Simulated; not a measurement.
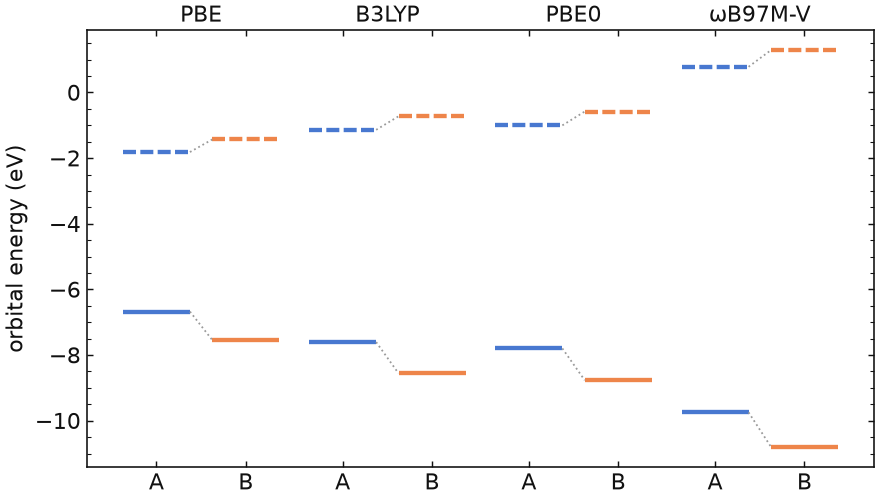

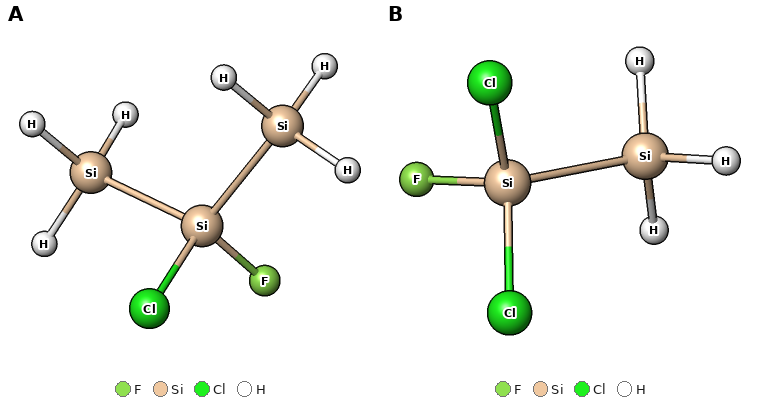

One change: A, Si₃H₆ClF (SMILES F[Si]([SiH3])([SiH3])Cl), becomes B, Si₂H₃Cl₂F (SMILES F[Si]([SiH3])(Cl)Cl). SiH₃ on Si is replaced by Cl. HOMO (solid) and LUMO (dashed) computed in def2-TZVPP at PBE0-D4/def2-TZVP geometries, both minima by their frequencies, gas phase. Empty levels above zero depend strongly on the basis.

What does the change do to HOMO and LUMO?

PBE: the HOMO falls by 0.87 eV, the LUMO rises by 0.38 eV, and the separation goes from 4.86 to 6.11 eV. B3LYP: the HOMO falls by 0.95 eV, the LUMO rises by 0.41 eV, and the separation goes from 6.47 to 7.83 eV. PBE0: the HOMO falls by 0.97 eV, the LUMO rises by 0.42 eV, and the separation goes from 6.80 to 8.19 eV. ωB97M-V: the HOMO falls by 1.05 eV, the LUMO rises by 0.51 eV, and the separation goes from 10.53 to 12.08 eV.

Do the functionals agree on the effect?

They agree on the direction for both levels; the HOMO shift lies between −1.05 and −0.87 eV and the LUMO shift between 0.38 and 0.51 eV, while the separations themselves differ by up to 6.0 eV between functionals.
